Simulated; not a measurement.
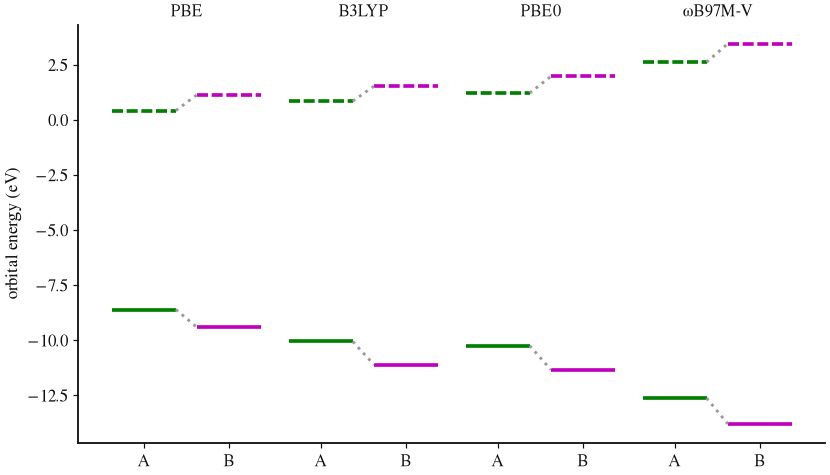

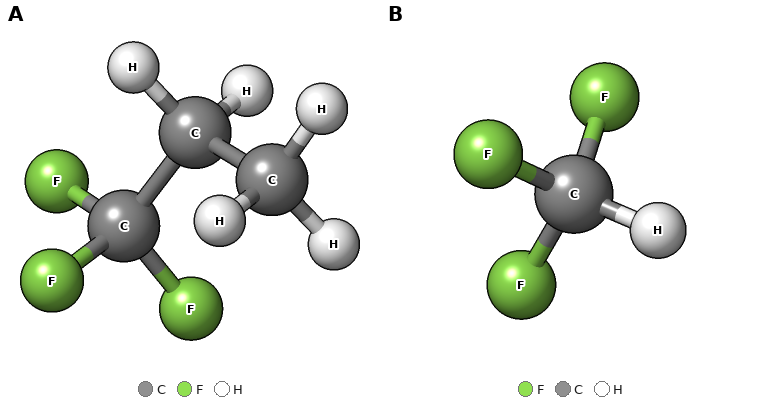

One change: A, C₃H₅F₃ (SMILES CCC(F)(F)F), becomes B, CHF₃ (SMILES FC(F)F). C₂H₅ on C is replaced by H. HOMO (solid) and LUMO (dashed) computed in def2-TZVPP at PBE0-D4/def2-TZVP geometries, both minima by their frequencies, gas phase. Empty levels above zero depend strongly on the basis.

### What does the change do to HOMO and LUMO?

PBE: the HOMO falls by 0.81 eV, the LUMO rises by 0.72 eV, and the separation goes from 9.03 to 10.56 eV. B3LYP: the HOMO falls by 1.06 eV, the LUMO rises by 0.68 eV, and the separation goes from 10.90 to 12.64 eV. PBE0: the HOMO falls by 1.09 eV, the LUMO rises by 0.76 eV, and the separation goes from 11.46 to 13.31 eV. ωB97M-V: the HOMO falls by 1.17 eV, the LUMO rises by 0.84 eV, and the separation goes from 15.24 to 17.25 eV.

### Do the functionals agree on the effect?

They agree on the direction for both levels; the HOMO shift lies between −1.17 and −0.81 eV and the LUMO shift between 0.68 and 0.84 eV, while the separations themselves differ by up to 6.7 eV between functionals.
